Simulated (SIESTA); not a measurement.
## A series of single points on HfIn$_{4}$SiO$_{6}$

System: HfIn$_{4}$SiO$_{6}$ (12 atoms in the cell).
Method: Kohn-Sham DFT of a periodic cell, PBE, PseudoDojo 0.4 standard, converted to PSML, no spin polarisation (SIESTA 5.4.2).

The 7 runs differ only in the geometry, by an even scaling of the cell at fixed fractional positions. The structure was built on a prototype by a generator; it need not be a known phase.

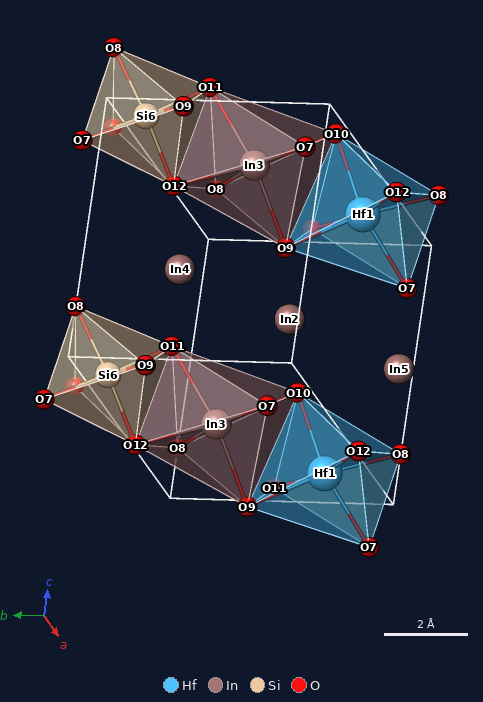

Figure 1. The structure of run 4 (polyhedral view of the cell of the calculation, seen at an oblique angle; polyhedra are completed across the faces of the cell; atoms are numbered from 1 in the order of the input). An atom can appear more than once, as a periodic image.

## Input of run 4
```
SystemName                      HfIn4SiO6
SystemLabel                     HfIn4SiO6
NumberOfSpecies                 4
NumberOfAtoms                   12
%block ChemicalSpeciesLabel
  1  72 Hf
  2  49 In
  3  14 Si
  4   8 O
%endblock ChemicalSpeciesLabel

LatticeConstant                 1.0 Ang
%block LatticeVectors
     2.7158500000    -4.7035700000     0.0083300000
     2.7158500000     4.7035700000     0.0083300000
    -1.8791500000     0.0000000000     7.4012700000
%endblock LatticeVectors
AtomicCoordinatesFormat         Fractional
%block AtomicCoordinatesAndAtomicSpecies
     0.7883500000     0.2116500000     0.0000000000  1  Hf
     0.6217500000     0.3782500000     0.5000000000  2  In
     0.4550200000     0.5449800000     0.0000000000  2  In
     0.2840700000     0.7159300000     0.5000000000  2  In
     0.9581400000     0.0418600000     0.5000000000  2  In
     0.1216800000     0.8783200000     0.0000000000  3  Si
     0.0621900000     0.1141500000     0.8666600000  4  O
     0.8858500000     0.9378100000     0.1333400000  4  O
     0.7949000000     0.5378400000     0.8666300000  4  O
     0.4621600000     0.2051000000     0.1333700000  4  O
     0.1535200000     0.6287900000     0.1333300000  4  O
     0.3712100000     0.8464800000     0.8666700000  4  O
%endblock AtomicCoordinatesAndAtomicSpecies

%block kgrid.MonkhorstPack
    6   0   0  0.0
    0   6   0  0.0
    0   0   4  0.0
%endblock kgrid.MonkhorstPack
XC.Functional                   GGA
XC.Authors                      PBE
PAO.BasisSize                   DZP
PAO.EnergyShift                 0.003 Ry
Mesh.Cutoff                     800 Ry
OccupationFunction              FD
ElectronicTemperature           0.05 eV
MaxSCFIterations                120
SCF.MustConverge                false
SCF.Mixer.Method                Pulay
SCF.Mixer.Weight                0.25
SCF.Mixer.History               8
SCF.DM.Tolerance                5.0e-05
SCF.H.Tolerance                 1.0e-03 eV
WriteForces                     true
Charge.Mulliken                 end
Charge.Hirshfeld                end
Charge.Voronoi                  end
SaveRho                         true
SaveElectrostaticPotential      true
%block PAO.Basis
  Hf 5
  n=5 0 2
    3.241 0.000
  n=6 0 2
    8.163 0.000
  n=5 1 2
    3.929 0.000
  n=6 1 1
    8.163
  n=5 2 2
    7.906 0.000
  In 4
  n=5 0 2
    6.996 0.000
  n=5 1 2
    9.500 0.000
  n=4 2 2
    4.106 0.000
  n=5 2 1
    9.500
%endblock PAO.Basis
Diag.ParallelOverK              true
```

Command:
```bash
mpirun -n 4 siesta HfIn4SiO6.fdf > HfIn4SiO6.out 2>&1
```

Run 6 has the same physical settings and fractional positions; its lattice vectors (Å) are:
```
   2.751589   -4.765466    0.008440
   2.751589    4.765466    0.008440
  -1.903878   -0.000000    7.498666
```

## Results, with one run withheld

```tsv
run	volume per atom (Å³)	free energy per atom, from the lowest run given (meV)	pressure (GPa)
1	14.824	35.27	10.43
2	15.139	18.01	7.19
3	15.454	6.77	4.29
4	15.770	0.97	1.67
5	16.085	0.00	−0.62
6	16.401	?	?
7	16.716	10.40	−4.51
```

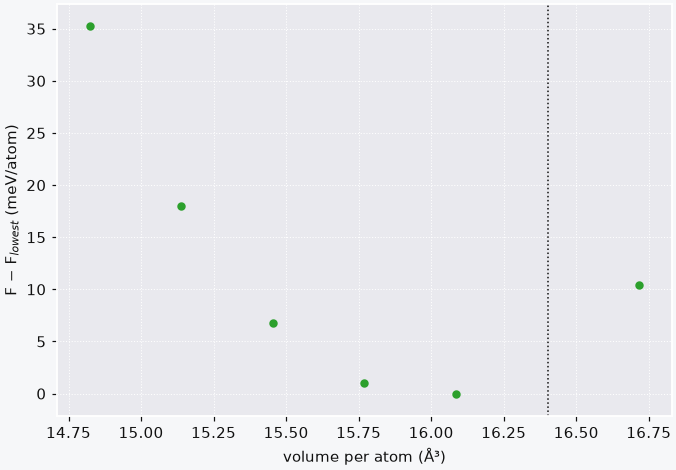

Figure 2. Free energy per atom of the runs given; the dotted line marks run 6.

Fit the runs given and predict run 6.

A cubic polynomial in V^(−2/3) (the Birch–Murnaghan form), fitted to the 6 runs given, misses them by at most 0.02 meV per atom. With x = V^(−2/3) − 0.15987 Å⁻², it reads F = 2.6786 + 2448.4 x + 5.2676e+05 x² + 1.5439e+06 x³ (meV per atom). At run 6 it gives 3.30 meV per atom, and the run itself gives 3.28. The slope of the fit gives a pressure −dF/dV of −2.68 GPa there, and the run prints −2.67 GPa. The fit has its minimum at 15.995 Å³ per atom, where V d²F/dV² gives 114 GPa. Cell shape and fractional positions are held, so this is the stiffness under even scaling; the relaxed bulk modulus wasn't computed and can be far lower in a crystal of layers, chains or molecules like this one.

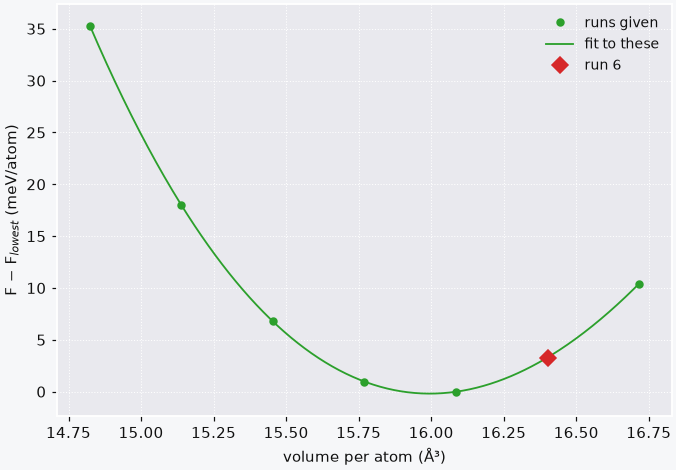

Figure 3. The fit and the withheld run.

## Some lines of the output (run 6)
```
[...]
outcell: Cell volume (Ang**3)        :    196.8072
stepf: Fermi-Dirac step function
siesta: Etot    =    -11568.573249
siesta: FreeEng =    -11568.604292
        iscf     Eharris(eV)        E_KS(eV)     FreeEng(eV)     dDmax    Ef(eV) dHmax(eV)
siesta: E_KS(eV) =           -11588.0031
siesta: E_KS - E_eggbox =    -11588.0031
siesta: Etot    =    -11588.003110
siesta: FreeEng =    -11588.027350
siesta:         Fermi =      -4.171255
siesta: Cell volume =        196.807229 Ang**3
    Orbital volume contribution        =          12.322600 eV
```

Notes: Points of doubt noted for this run: mulliken charges of long orbitals. Spin–orbit coupling is left out, which matters for Hf. With a small basis of atomic orbitals these values can differ much from converged plane-wave results.

Cost: 7 timed runs behind this (PBE single point; inputs of 12 atoms) took 2.5 to 4.7 min of wall time each (median 3.5 min), on 4 MPI ranks of AMD EPYC 7R43 (Zen 3). The hosts were shared with other jobs, which can slow a run.
